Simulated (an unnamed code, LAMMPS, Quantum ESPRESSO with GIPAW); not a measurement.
# From 29Si NMR to local structure in Si5K10O15

The model is a silicate glass of 30 atoms, Si5K10O15, relaxed by DFT. Its 29Si parameters were calculated by GIPAW (PBE, shifts against TMS).

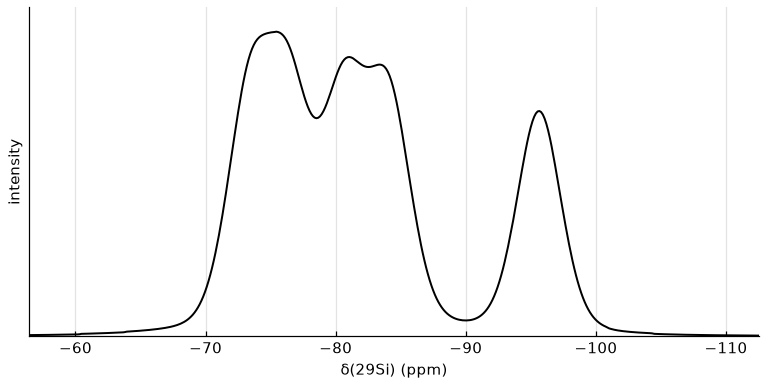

Simulated spectrum: 29Si MAS at 30 kHz, 9.4 T (79.6 MHz), lines broadened by 4 ppm; rigid lattice, with dipolar and J couplings left out. Well-separated maxima, weaker and overlapping ones left out (ppm: height): -75.4: 1.00, -81.1: 0.92, -95.7: 0.74.

```tsv
line	δ_iso (ppm)	span on the shift scale (ppm)
1	-73.3	93.1
2	-76.4	116.5
3	-80.6	123.3
4	-84.1	124.8
5	-95.6	87.1
```

Q: Sort the Si atoms by their surroundings.

In the model: Q1: line 1; Q2: lines 2, 3, 4; Q3: line 5. Some classes lie closer than the error of the calculation, or overlap, so these parameters alone don't settle every line.

```tsv
atom	surroundings	further	mean bond (Å)	bridge angle (°)	δ_iso (ppm)
Si1	Q1	next 1 Si	1.668	153	-73.3
Si4	Q2	next 2 Si	1.660	139	-76.4
Si5	Q2	next 2 Si	1.658	142	-80.6
Si2	Q2	next 2 Si	1.657	148	-84.1
Si3	Q3	next 3 Si	1.648	151	-95.6
```

The mean 29Si shift falls with the number of bridging anions, by 7 to 15 ppm per bridge from Q1 to Q3, the order on which Qn assignments rest, though with so few atoms angles weigh in as well. The shares of structural units belong to this one small cell, cooled at 20 K/ps, and are not those of a real glass. The response used a single k-point, (¼, ¼, ¼). In tests on three oxide cells of about 25 atoms that left errors of 1 to 3.5 ppm on Si and Al, under 1 ppm on B, Li and H and 5 to 12 ppm on O (r.m.s., against a shifted 2×2×2 mesh); other nuclei were not tested. Spans missed by up to 10 ppm on Si and Al and by tens of ppm on O, so none are given for anions. The reference line of 29Si has a scatter of 1.4 ppm.

Measured cost of this study's runs, whether or not they are used above (PBE, K2SiO3, 30 atoms, k-mesh 1×1×1, cutoff 50 Ry), all on 4 MPI ranks of Arm Neoverse V2, shared host:

| program | run | wall time |
| --- | --- | --- |
| Quantum ESPRESSO's pw.x | SCF | 95 s |
| Quantum ESPRESSO's gipaw.x | NMR shieldings | 13 min |

Each time is that of one step. Some steps read the files of earlier runs, which need not all be listed here.

[Logs are printed without paths, hosts, clocks, repeated set-up lines and the standing remarks that a program may print on its own settings, such as how far it seeks lower states.]

[Hosts, paths, dates, database ids (printed as entryN), source tags and the programs' standing remarks are cut or masked in the printed files.]

[Where a shifted k mesh is named, it is that of the shielding runs; field gradients and relaxations by the unnamed code can have run on the unshifted mesh.]

[This study's Quantum ESPRESSO runs used a patched development version (8.0dev).]
